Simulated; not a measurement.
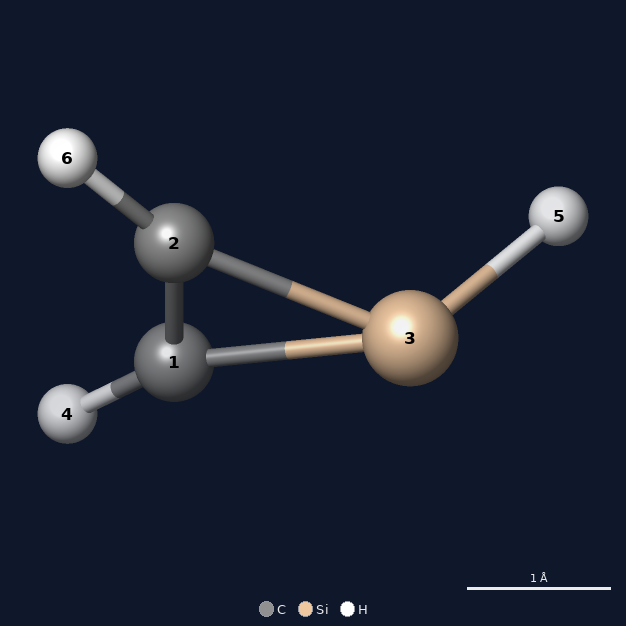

State: neutral, doublet. Computed geometry: PBE0-D4/def2-TZVP optimisation. No frequency run is at hand to confirm it as a minimum.

Which atoms are bonded, and how long are the bonds?

```csv
bond,length (Å)
C1–C2,1.336
C1–Si3,1.812
C1–H4,1.083
C2–Si3,1.812
C2–H6,1.083
Si3–H5,1.506
```

Timing: the PBE0-D4/def2-TZVP run behind this (6 atoms in its input) needed 14 s of wall time on 2 threads of Arm Neoverse V1. The host was shared, and the program was a development build.
